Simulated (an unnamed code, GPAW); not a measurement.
## Ballistic transport through an Al chain with one Cu atom in line, from relaxation to T(E)

How well does an Al chain with one Cu atom in line conduct once its atoms have relaxed, and how much do cheaper levels lose?

Method: unnamed-code plane waves; relaxation of the junction with the lead ends held, in the first sound run; inputs show where later runs differ, in GPAW 26.7.0 and the unnamed code.

## Step 1: The starting structure

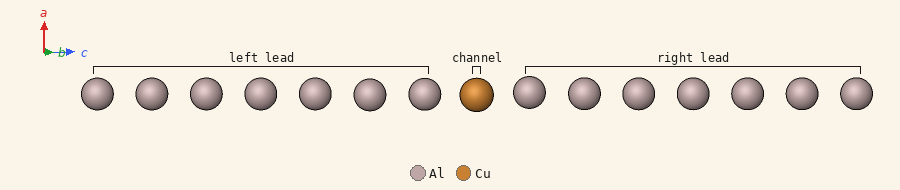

Start, viewed from the side, with the c axis across the page; aluminium light grey, copper orange.

The cell holds 15 atoms: 14 Al and 1 Cu. Its edges and angles: a = 9.000 Å, b = 9.000 Å, c = 35.848 Å, α = 90.0°, β = 90.0°, γ = 90.0°. Regions: left lead, 7 atoms (7 Al); channel, 1 atom (1 Cu); right lead, 7 atoms (7 Al). Vacuum lies along a and b. The structure is stacked along c, and the current runs across the ab planes.

## Step 2: Relaxation

Transmission follows bond lengths closely, so the atoms between the held lead ends are relaxed first, from a slightly shaken start that lets symmetry break.

The input, input.yaml:

```yaml
crystal:
  lattice:
    - [9.0, 0.0, 0.0]
    - [0.0, 9.0, 0.0]
    - [0.0, 0.0, 35.8478]
  atoms:
    - { symbol: Al, position: [0.5, 0.5, 0.0334748576] }
    - { symbol: Al, position: [0.5, 0.5, 0.1004245728] }
    - { symbol: Al, position: [0.5, 0.5, 0.167374288] }
    - { symbol: Al, position: [0.5, 0.5, 0.2343240031] }
    - { symbol: Al, position: [0.5, 0.5, 0.3012737183] }
    - { symbol: Al, position: [0.4952304233, 0.4968781743, 0.3685531093] }
    - { symbol: Al, position: [0.4982530446, 0.501752054, 0.4358487748] }
    - { symbol: Cu, position: [0.4951882287, 0.5033902126, 0.4995015187] }
    - { symbol: Al, position: [0.5069802833, 0.5024289631, 0.5643757864] }
    - { symbol: Al, position: [0.500671626, 0.5007165931, 0.6320523308] }
    - { symbol: Al, position: [0.5, 0.5, 0.6987262817] }
    - { symbol: Al, position: [0.5, 0.5, 0.7656759969] }
    - { symbol: Al, position: [0.5, 0.5, 0.832625712] }
    - { symbol: Al, position: [0.5, 0.5, 0.8995754272] }
    - { symbol: Al, position: [0.5, 0.5, 0.9665251424] }
kpoints:
  mp_grid: { grid: [1, 1, 2] }
hamiltonian:
  xc: pbe
scf:
  occupations: { method: fermi_dirac, width: 0.1 }
relax:
  f_tol: 0.03
  max_steps: 80
  constraints: [{ sites: [0, 1, 2, 3, 4, 10, 11, 12, 13, 14] }]
```

Launch:

```console
$ dft run input.yaml --threads 4 --pin off --max-ram 8192MiB --backend cpu --events-out ev --progress --plain --runs-dir out
```

Numbers of over 12 decimals in the logs are rounded to 6 here.

The log of the run:

```text
Engine: dft, aarch64-unknown-linux-gnu
Pseudopotentials: kind: paw
Pseudopotential: Al, paw, valence charge 3, recommended cutoff 420 eV (normal), Al.paw
Pseudopotential: Cu, paw, valence charge 19, recommended cutoff 420 eV (normal), Cu.paw
Functional definition: PBE
  parameter kappa = 0.804
  parameter beta = 0.066725
  exchange = pbe_x(kappa = kappa, mu = beta*pi^2/3)
  correlation = pbe_c(beta = beta)
Crystal: 15 atoms, lattice volume = 2903.672 Å³
Basis set: ecut = 420 eV, 56731 PW (Γ), exchange–correlation on 128×128×480 points (8 copies of the dense FFT grid, shifted against one another)
Bands: 46, of which v1, the nominal top of the filled ones, is band 31 counted from 1 (30 counted from 0)
Symmetry: 1 space group operations
Space group: P1 (ITA 1), of the structure as read, at distance tolerance 1.4e-4 Å
k-points: 2
Non-local potential: Al, projectors of the file, l = 0: 2, l = 1: 2, l = 2: 1
Non-local potential: Cu, projectors of the file, l = 0: 3, l = 1: 2, l = 2: 3, l = 3: 1
PAW form: soft (Blöchl's): semilocal exchange-correlation on the pseudo side does not see the compensation charge
PAW one-centre angular grid: Al, 110 points (default); XC on 64 Gauss nodes
PAW one-centre angular grid: Cu, 590 points (default); XC on 64 Gauss nodes
Initial density: superposition of atomic densities (neutral atoms: chi_scale 0, normalization atom), corrected by the library's trained network
Initial wavefunctions: pseudopotential atomic-orbital guess
Functional: x = pbe(κ = 0.804, μ = 0.219515), c = pbe(β = 0.066725)
SCF iter   1: F=—  HF=-14122.679217 eV  |F-HF|=—  |Δ(HF+E_count)|=         —  Δρ=2.45e-3  dr2=3.24e0  ethr=1.77e-3  ⟨swp⟩=8.0  Hψ=479  notcnv=0
preconditioner: auto → LDOS  [metal: Δε(μ)=0.164 eV  Ē_g=4.003 eV  σ=0.100 eV  W_gap=0.35  n_scr=132 (ndim 8)  ℏωp=5.0 eV  f_vac=0.632  D(μ)=19.54/eV (n_scr^D=68)  β→1.0]
SCF iter   2: F=—  HF=-14122.560340 eV  |F-HF|=—  |Δ(HF+E_count)|=   1.19e-1  Δρ=1.10e-3  dr2=3.58e-1  ethr=1.77e-3  ⟨swp⟩=2.0  Hψ=112  notcnv=0
SCF iter   3: F=—  HF=-14122.564052 eV  |F-HF|=—  |Δ(HF+E_count)|=   3.71e-3  Δρ=1.37e-3  dr2=1.04e-1  ethr=5.87e-4  ⟨swp⟩=2.0  Hψ=146  notcnv=0
SCF iter   4: F=—  HF=-14122.564452 eV  |F-HF|=—  |Δ(HF+E_count)|=   4.00e-4  Δρ=1.59e-3  dr2=6.53e-2  ethr=1.71e-4  ⟨swp⟩=2.0  Hψ=135  notcnv=0
SCF iter   5: F=—  HF=-14122.555590 eV  |F-HF|=—  |Δ(HF+E_count)|=   8.86e-3  Δρ=2.89e-4  dr2=3.84e-3  ethr=1.07e-4  ⟨swp⟩=2.0  Hψ=120  notcnv=0
SCF iter   6: F=—  HF=-14122.555590 eV  |F-HF|=—  |Δ(HF+E_count)|=   4.76e-8  Δρ=7.76e-5  dr2=3.65e-4  ethr=6.29e-6  ⟨swp⟩=2.0  Hψ=102  notcnv=0
SCF iter   7: F=—  HF=-14122.555592 eV  |F-HF|=—  |Δ(HF+E_count)|=   1.80e-6  Δρ=2.75e-5  dr2=5.59e-5  ethr=5.99e-7  ⟨swp⟩=3.0  Hψ=172  notcnv=0
SCF iter   8: F=-14122.555585 eV  HF=-14122.555589 eV  |F-HF|=4.45e-6  |Δ(HF+E_count)|=   2.29e-6  Δρ=8.66e-6  dr2=7.65e-6  ethr=3.69e-8  ⟨swp⟩=5.0  Hψ=291  notcnv=0
SCF 1 converged in 8 iterations: F = -14122.555585 eV  dr2 = 7.65e-6
  greatest PAW one-centre occupation: 1.000 electrons in one spin orbital (limit 2), on the Cu atom at site 7 (counted from 0), in its partial waves of l = 0
relax step   1: F+E_penalty+E_count = -14122.55558503 eV  Δ(F+E_penalty+E_count) = +0.000e0 eV  max|allowed force component| = 5.936e-1 eV/Å  Δτ_max = 0.0000 Å  (8 SCF iters, dr2 threshold 2.25e-5 eV, accepted)
Initial density: handed on by an earlier stage of this run
Initial wavefunctions: those handed on with the density
iter 1 solved again at ethr=1.42e-4 eV; its pass at ethr=3.10e-3 eV (dr2=8.64e-2 eV) is discarded
SCF iter   1: F=—  HF=-14122.578483 eV  |F-HF|=—  |Δ(HF+E_count)|=         —  Δρ=4.52e-4  dr2=8.49e-2  ethr=1.42e-4  ⟨swp⟩=1.0  Hψ=250  notcnv=0
preconditioner: auto → LDOS  [metal: Δε(μ)=0.077 eV  Ē_g=3.980 eV  σ=0.100 eV  W_gap=0.19  n_scr=132 (ndim 8)  ℏωp=5.0 eV  f_vac=0.621  D(μ)=21.20/eV (n_scr^D=84)  β→1.0]
SCF iter   2: F=—  HF=-14122.574181 eV  |F-HF|=—  |Δ(HF+E_count)|=   4.30e-3  Δρ=1.66e-4  dr2=6.62e-3  ethr=1.39e-4  ⟨swp⟩=1.0  Hψ=92  notcnv=0
SCF iter   3: F=—  HF=-14122.574074 eV  |F-HF|=—  |Δ(HF+E_count)|=   1.07e-4  Δρ=1.11e-4  dr2=1.49e-3  ethr=1.08e-5  ⟨swp⟩=1.0  Hψ=92  notcnv=0
SCF iter   4: F=—  HF=-14122.574157 eV  |F-HF|=—  |Δ(HF+E_count)|=   8.28e-5  Δρ=1.88e-4  dr2=8.59e-4  ethr=2.44e-6  ⟨swp⟩=2.0  Hψ=109  notcnv=0
SCF iter   5: F=—  HF=-14122.574016 eV  |F-HF|=—  |Δ(HF+E_count)|=   1.41e-4  Δρ=2.27e-5  dr2=3.36e-5  ethr=1.41e-6  ⟨swp⟩=2.0  Hψ=109  notcnv=0
SCF iter   6: F=-14122.574022 eV  HF=-14122.574023 eV  |F-HF|=1.19e-6  |Δ(HF+E_count)|=   7.13e-6  Δρ=6.17e-6  dr2=3.70e-6  ethr=3.61e-8  ⟨swp⟩=5.0  Hψ=279  notcnv=0
SCF 2 converged in 6 iterations: F = -14122.574022 eV  dr2 = 3.70e-6
relax step   2: F+E_penalty+E_count = -14122.57402174 eV  Δ(F+E_penalty+E_count) = -1.844e-2 eV  max|allowed force component| = 1.435e-1 eV/Å  Δτ_max = 0.0344 Å  (6 SCF iters, dr2 threshold 2.20e-5 eV, accepted)
iter 1 solved again at ethr=4.73e-4 eV; its pass at ethr=3.10e-3 eV (dr2=2.89e-1 eV) is discarded
SCF iter   1: F=—  HF=-14122.605115 eV  |F-HF|=—  |Δ(HF+E_count)|=         —  Δρ=1.87e-3  dr2=1.34e-1  ethr=4.73e-4  ⟨swp⟩=1.0  Hψ=337  notcnv=0
eigensolver tolerance schedule: the retry pair's looser diagonalisation over-reported the residual by 1.16 of it (diagonalisation noise at 0.26 of the residual, at the tolerance the schedule requests for it); recorded, not acted on — ethr = c·dr2/N_el stays at c = 1.0e-1
preconditioner: auto → LDOS  [metal: Δε(μ)=0.083 eV  Ē_g=3.973 eV  σ=0.100 eV  W_gap=0.20  n_scr=132 (ndim 8)  ℏωp=5.0 eV  f_vac=0.621  D(μ)=21.53/eV (n_scr^D=84)  β→1.0]
SCF iter   2: F=—  HF=-14122.598134 eV  |F-HF|=—  |Δ(HF+E_count)|=   6.98e-3  Δρ=1.88e-3  dr2=7.55e-2  ethr=2.19e-4  ⟨swp⟩=2.0  Hψ=180  notcnv=0
SCF iter   3: F=—  HF=-14122.604577 eV  |F-HF|=—  |Δ(HF+E_count)|=   6.44e-3  Δρ=2.44e-3  dr2=1.09e-1  ethr=1.24e-4  ⟨swp⟩=2.0  Hψ=197  notcnv=0
SCF iter   4: F=—  HF=-14122.586295 eV  |F-HF|=—  |Δ(HF+E_count)|=   1.83e-2  Δρ=7.35e-4  dr2=1.04e-2  ethr=1.24e-4  ⟨swp⟩=2.0  Hψ=108  notcnv=0
SCF iter   5: F=—  HF=-14122.584630 eV  |F-HF|=—  |Δ(HF+E_count)|=   1.67e-3  Δρ=1.82e-4  dr2=6.74e-4  ethr=1.71e-5  ⟨swp⟩=2.0  Hψ=120  notcnv=0
SCF iter   6: F=—  HF=-14122.584583 eV  |F-HF|=—  |Δ(HF+E_count)|=   4.68e-5  Δρ=1.76e-5  dr2=2.62e-5  ethr=1.11e-6  ⟨swp⟩=2.0  Hψ=109  notcnv=0
SCF iter   7: F=—  HF=-14122.584587 eV  |F-HF|=—  |Δ(HF+E_count)|=   4.32e-6  Δρ=1.26e-5  dr2=6.64e-6  ethr=4.30e-8  ⟨swp⟩=3.0  Hψ=152  notcnv=0
SCF iter   8: F=-14122.584587 eV  HF=-14122.584587 eV  |F-HF|=3.59e-7  |Δ(HF+E_count)|=   1.94e-7  Δρ=3.20e-6  dr2=6.88e-7  ethr=2.11e-9  ⟨swp⟩=3.5  Hψ=351  notcnv=0
SCF 3 converged in 8 iterations: F = -14122.584587 eV  dr2 = 6.88e-7
relax step   3: F+E_penalty+E_count = -14122.58458668 eV  Δ(F+E_penalty+E_count) = -1.056e-2 eV  max|allowed force component| = 2.380e-1 eV/Å  Δτ_max = 0.2000 Å  (8 SCF iters, dr2 threshold 1.29e-6 eV, accepted)
[... from here on, the SCF cycles and remarks between the steps are left out ...]
relax step   4: F+E_penalty+E_count = -14122.62002212 eV  Δ(F+E_penalty+E_count) = -3.544e-2 eV  max|allowed force component| = 3.120e-1 eV/Å  Δτ_max = 0.2000 Å  (10 SCF iters, dr2 threshold 3.54e-6 eV, accepted)
relax step   5: F+E_penalty+E_count = -14122.66445634 eV  Δ(F+E_penalty+E_count) = -4.443e-2 eV  max|allowed force component| = 2.293e-1 eV/Å  Δτ_max = 0.1965 Å  (7 SCF iters, dr2 threshold 9.73e-5 eV, accepted)
relax step   6: F+E_penalty+E_count = -14122.70776606 eV  Δ(F+E_penalty+E_count) = -4.331e-2 eV  max|allowed force component| = 9.564e-2 eV/Å  Δτ_max = 0.1951 Å  (7 SCF iters, dr2 threshold 2.84e-5 eV, accepted)
relax step   7: F+E_penalty+E_count = -14122.72002821 eV  Δ(F+E_penalty+E_count) = -1.226e-2 eV  max|allowed force component| = 1.599e-2 eV/Å  Δτ_max = 0.1944 Å  (8 SCF iters, dr2 threshold 1.59e-6 eV, accepted)
relax step   8: F+E_penalty+E_count = -14122.72002936 eV  Δ(F+E_penalty+E_count) = -1.149e-6 eV  max|allowed force component| = 1.570e-2 eV/Å  Δτ_max = 0.0000 Å  (5 SCF iters, accepted)
relax step   9: F+E_penalty+E_count = -14122.72342747 eV  Δ(F+E_penalty+E_count) = -3.398e-3 eV  max|allowed force component| = 2.914e-2 eV/Å  Δτ_max = 0.1301 Å  (9 SCF iters, accepted)
relax step  10: F+E_penalty+E_count = -14122.72493510 eV  Δ(F+E_penalty+E_count) = -1.508e-3 eV  max|allowed force component| = 2.579e-2 eV/Å  Δτ_max = 0.1999 Å  (10 SCF iters, accepted)
SCF iter   1: F=—  HF=-14122.731763 eV  |F-HF|=—  |Δ(HF+E_count)|=         —  Δρ=9.40e-4  dr2=3.60e-2  ethr=2.03e-4  ⟨swp⟩=3.0  Hψ=204  notcnv=0
preconditioner: auto → LDOS  [metal: Δε(μ)=0.118 eV  Ē_g=3.915 eV  σ=0.100 eV  W_gap=0.28  n_scr=132 (ndim 8)  ℏωp=5.0 eV  f_vac=0.617  D(μ)=20.91/eV (n_scr^D=84)  β→1.0]
SCF iter   2: F=—  HF=-14122.730066 eV  |F-HF|=—  |Δ(HF+E_count)|=   1.70e-3  Δρ=9.53e-4  dr2=1.87e-2  ethr=5.91e-5  ⟨swp⟩=2.0  Hψ=151  notcnv=0
SCF iter   3: F=—  HF=-14122.733257 eV  |F-HF|=—  |Δ(HF+E_count)|=   3.19e-3  Δρ=1.40e-3  dr2=3.64e-2  ethr=3.06e-5  ⟨swp⟩=2.0  Hψ=138  notcnv=0
SCF iter   4: F=—  HF=-14122.726735 eV  |F-HF|=—  |Δ(HF+E_count)|=   6.52e-3  Δρ=3.43e-4  dr2=2.32e-3  ethr=3.06e-5  ⟨swp⟩=2.0  Hψ=122  notcnv=0
SCF iter   5: F=—  HF=-14122.726348 eV  |F-HF|=—  |Δ(HF+E_count)|=   3.87e-4  Δρ=5.75e-5  dr2=9.96e-5  ethr=3.80e-6  ⟨swp⟩=2.0  Hψ=104  notcnv=0
SCF iter   6: F=—  HF=-14122.726238 eV  |F-HF|=—  |Δ(HF+E_count)|=   1.10e-4  Δρ=9.62e-6  dr2=8.42e-6  ethr=1.63e-7  ⟨swp⟩=3.0  Hψ=169  notcnv=0
SCF iter   7: F=—  HF=-14122.726239 eV  |F-HF|=—  |Δ(HF+E_count)|=   1.06e-6  Δρ=4.41e-6  dr2=1.67e-6  ethr=1.38e-8  ⟨swp⟩=2.5  Hψ=129  notcnv=0
SCF iter   8: F=—  HF=-14122.726239 eV  |F-HF|=—  |Δ(HF+E_count)|=   4.84e-8  Δρ=2.61e-6  dr2=2.51e-7  ethr=2.73e-9  ⟨swp⟩=2.5  Hψ=130  notcnv=0
SCF iter   9: F=-14122.726239 eV  HF=-14122.726239 eV  |F-HF|=1.31e-8  |Δ(HF+E_count)|=   2.49e-9  Δρ=5.25e-7  dr2=2.51e-8  ethr=1.64e-10  ⟨swp⟩=5.0  Hψ=315  notcnv=0
SCF 11 converged in 9 iterations: F = -14122.726239 eV  dr2 = 2.51e-8
relax step  11: F+E_penalty+E_count = -14122.72623888 eV  Δ(F+E_penalty+E_count) = -1.304e-3 eV  max|allowed force component| = 1.959e-2 eV/Å  Δτ_max = 0.0658 Å  (9 SCF iters, accepted)
SCF converged after 9 iterations
Free energy (F): -14122.726239 eV
Harris-Foulkes:  -14122.726239 eV  (|F-HF|=1.31e-8)
Internal energy: -14122.037604 eV  (E = F + TS)
E sigma→0 (E₀):  -14122.381921 eV
Entropy (-TS):   -0.688635 eV (-45.909 meV/atom)
Fermi energy:    -2.979852 eV
--- Per-component energies (eV) ---
  E_band       = -973.041325
  E_kinetic    = 565.302275
  E_local      = -11531.958510  (includes V_loc(G=0)·N_el)
  E_nonlocal   = 553.926425
  E_hartree    = 5207.065408
  E_xc         = -601.401065
  E_vxc        = -459.870052  (∫ρ·V_xc dr)
  E_paw        = -8212.126272  (= ΣΔE_a)
  E_vpaw       = -514.571021  (= ΣTr[D̂ρ^β])
  E_aug_tail   = 0.000254  (compensation charges beyond the density's cutoff)
  E_ewald      = -102.846120
  E_smearing   = -0.688635  (= −TS)
  E_closure    = -0.000000  (closes the sum)
  Σ components = -14122.726239   (vs F -14122.726239, Δ=0.00e0)
--- Forces (eV/Å), atoms counted from 1 ---
  atom   1  Al     0.00355384     0.00376375    -0.00188857
  atom   2  Al    -0.02251247    -0.02411091    -0.01882136
  atom   3  Al     0.06549453     0.06984762    -0.08582287
  atom   4  Al    -0.09663389    -0.10254721    -0.16508832
  atom   5  Al     0.04957152     0.05129571     0.70300248
  atom   6  Al     0.00510426     0.00591788     0.01373516
  atom   7  Al    -0.00376179    -0.00422210    -0.01959467
  atom   8  Cu     0.00233384     0.00377410     0.00618123
  atom   9  Al    -0.00919928    -0.00894739     0.00035443
  atom  10  Al     0.00784366     0.00819060    -0.00022372
  atom  11  Al     0.04809404     0.04912443    -0.71411099
  atom  12  Al    -0.09683692    -0.10156595     0.17242476
  atom  13  Al     0.06623051     0.06983560     0.08785403
  atom  14  Al    -0.02287404    -0.02431550     0.01922736
  atom  15  Al     0.00361086     0.00397112     0.00279911
  max |Σ_I F_I| component: 2.81e-5 eV/Å
--- Relaxed structure (11 steps of the walk, 11 accepted, 0 SCFs on fresh bases) ---
  F+E_penalty+E_count = -14122.72623888 eV   max|allowed force component| = 1.959e-2 eV/Å
  atoms:
    - { symbol: Al, position: [0.5, 0.5, 0.033475] }
    - { symbol: Al, position: [0.5, 0.5, 0.100425] }
    - { symbol: Al, position: [0.5, 0.5, 0.167374288] }
    - { symbol: Al, position: [0.5, 0.5, 0.2343240031] }
    - { symbol: Al, position: [0.5, 0.5, 0.3012737183] }
    - { symbol: Al, position: [0.427048, 0.421876, 0.365460] }
    - { symbol: Al, position: [0.492593, 0.490186, 0.433489] }
    - { symbol: Cu, position: [0.501986, 0.499345, 0.500192] }
    - { symbol: Al, position: [0.493815, 0.491326, 0.566971] }
    - { symbol: Al, position: [0.425607, 0.421116, 0.634662] }
    - { symbol: Al, position: [0.5, 0.5, 0.6987262817] }
    - { symbol: Al, position: [0.5, 0.5, 0.7656759969] }
    - { symbol: Al, position: [0.5, 0.5, 0.832625712] }
    - { symbol: Al, position: [0.5, 0.5, 0.899575] }
    - { symbol: Al, position: [0.5, 0.5, 0.9665251424] }
```

Run time: 54 s. Hardware: 4 threads of Arm Neoverse V1, shared host; peak memory 2.3 GiB; 3.5 min of CPU time.

Step by step:

```tsv
step	energy less that of the first step (eV)	largest force component (eV/Å)
1	0.0000	0.5936
2	-0.0184	0.1435
3	-0.0290	0.2380
4	-0.0644	0.3120
5	-0.1089	0.2293
6	-0.1522	0.0956
7	-0.1644	0.0160
8	-0.1644	0.0157
9	-0.1678	0.0291
10	-0.1694	0.0258
11	-0.1707	0.0196
```

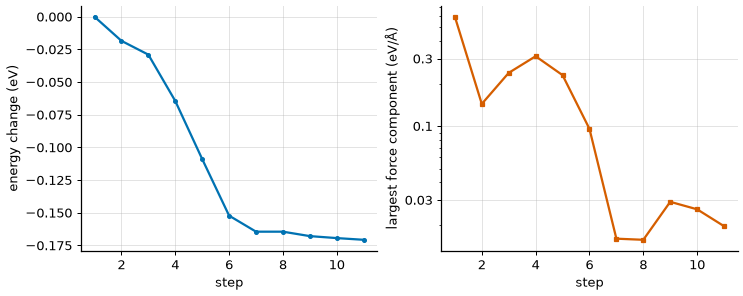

Energy and largest force along the relaxation.

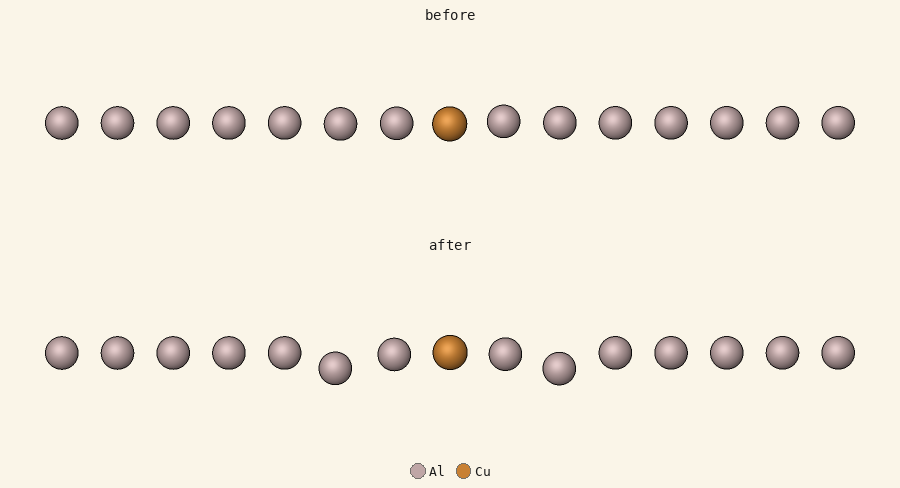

The structure before and after the relaxation, drawn at the same scale.

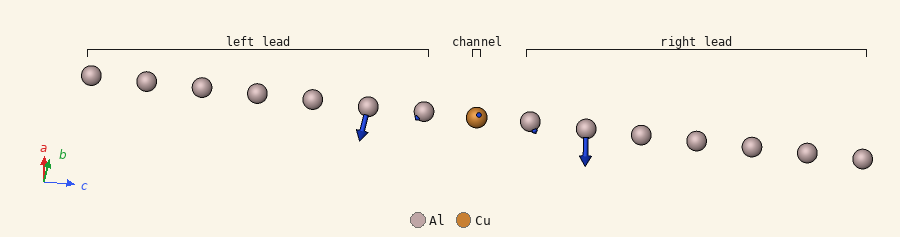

Displacements in the relaxation, exaggerated; the longest in the cell stands for 0.99 Å.

The atoms that moved most (Å):

```tsv
atom	dx	dy	dz	length
Al10	-0.676	-0.716	0.094	0.989
Al6	-0.614	-0.675	-0.111	0.919
Al9	-0.118	-0.100	0.093	0.181
Al7	-0.051	-0.104	-0.085	0.143
Cu8	0.061	-0.036	0.025	0.075
```

This step gave:

| Property | Result |
| --- | --- |
| free energy | -14122.7262 eV |
| smearing term TS | 0.6886 eV |
| symmetry operations | 1 |

The relaxation lowered the energy of the cell by 0.171 eV.

(Part 1 of 3 ends here.)

[Logs are printed without paths, hosts, clocks, repeated set-up lines and the standing remarks that a program may print on its own settings, such as how far it seeks lower states.]

[Hosts, paths, dates, database ids (printed as entryN), source tags and the programs' standing remarks are cut or masked in the printed files.]
